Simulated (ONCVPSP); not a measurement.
## Pseudopotential generation for Sb

Antimony (Sb, Z = 51), core [Kr], reference valence 4d10 5s2 5p3, valence charge 15. Level asked for: ONCV potential, revPBE, fully relativistic, made with ONCVPSP 4.0.1.

### The input
```
# ATOM AND REFERENCE CONFIGURATION
# atsym  z   nc   nv     iexc    psfile
  Sb 51.00    8    3  -102130      upf
#
#   n    l    f
    1    0    2.00
    2    0    2.00
    2    1    6.00
    3    0    2.00
    3    1    6.00
    3    2   10.00
    4    0    2.00
    4    1    6.00
    4    2   10.00
    5    0    2.00
    5    1    3.00
#
# PSEUDOPOTENTIAL AND OPTIMIZATION
# lmax
    2
#
#   l,   rc,      ep,       ncon, nbas, qcut
    0    1.15    0.00    4    8    5.30
    1    1.70    0.00    4    8    4.10
    2    1.15    0.00    4    9   11.50
#
# LOCAL POTENTIAL
# lloc, lpopt,  rc(5),   dvloc0
    0    5    1.15    0.00
#
# VANDERBILT-KLEINMAN-BYLANDER PROJECTORs
# l, nproj, debl
    0    0    0.80
    1    2    1.70
    2    1    0.40
#
# MODEL CORE CHARGE
# icmod, fcfact, rcfact
    4    0.70    0.00
#
# LOG DERIVATIVE ANALYSIS
# epsh1, epsh2, depsh
   -3.00    5.00    0.02
#
# OUTPUT GRID
# rlmax, drl
    6.00    0.01
#
# TEST CONFIGURATIONS
# ncnf
    4
# nvcnf
#   n    l    f
    3
    4    2   10.00
    5    0    2.00
    5    1    2.00
#
    3
    4    2   10.00
    5    0    2.00
    5    1    1.00
#
    3
    4    2   10.00
    5    0    2.00
    5    1    0.00
#
    3
    4    2   10.00
    5    0    1.00
    5    1    0.00
#
```

Run as:
```bash
oncvpspr.x < Sb.dat > Sb.out
```

### Output (extracts)
```
ONCVPSP  (Optimized Norm-Conservinng Vanderbilt PSeudopotential)
relativistic version 4.0.1

#   n    l    f        energy (Ha)
    1    0    2.00    -1.1129976D+03
    2    0    2.00    -1.6931197D+02
    2    1    6.00    -1.4912514D+02    -1.5837843D+02
    3    0    2.00    -3.3196635D+01
    3    1    6.00    -2.7023319D+01    -2.8730977D+01
    3    2   10.00    -1.8792185D+01    -1.9147048D+01
    4    0    2.00    -5.4651897D+00
    4    1    6.00    -3.6408215D+00    -3.9558972D+00
    4    2   10.00    -1.2111006D+00    -1.2567490D+00
    5    0    2.00    -4.6871963D-01
    5    1    3.00    -1.6880680D-01    -1.9101854D-01

Reference configufation results
  iterations    27
  all-electron total energy (Ha)   -6.48373578D+03

Begin loop to  construct optimized pseudo wave functions
and semi-local pseudopoentials for all angular momenta

Calculating optimized projector #   1

 for l=   0

    Fraction of norm inside rc  0.056462
    Optimizing pswf for qcut=   5.29 a_B^-1,  ecut=  14.01 Ha
    Residual kinetic energy error=  1.19D+00 Ha
 ERROR pspot:  first pseudo wave function has node,          program will stop
 ERROR pspot: try changing psp parameters for this l
```

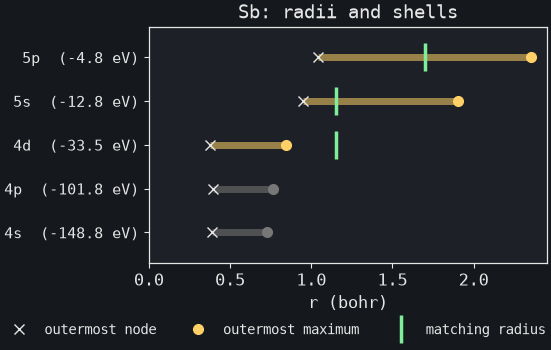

Outer shells of the all-electron reference atom: each bar runs from the outermost node (or the nucleus) to the outermost maximum of u(r); the tick is the radius chosen for the pseudo-wave. Shells without a tick have no pseudo-wave of their own. Levels, nodes and maxima are from ld1.x, scalar-relativistic.

- Radii against the shells: 4d: 1.15 bohr, outside the maximum; 5s: 1.15 bohr, between node and maximum; 5p: 1.70 bohr, between node and maximum.

### Outcome

- outcome: ended with an error
- hardware: 1 CPU thread, shared host

### Diagnosis

The generator stopped with the message “ERROR pspot: first pseudo wave function has node, program will stop”. In words: the optimised pseudo-wave of the first projector has a node, so the radial equation cannot be inverted for a potential. It was at work on the s channel when it stopped.

Time and hardware: the ONCVPSP run behind this lasted 0.48 s of wall time on one thread (processor not recorded).
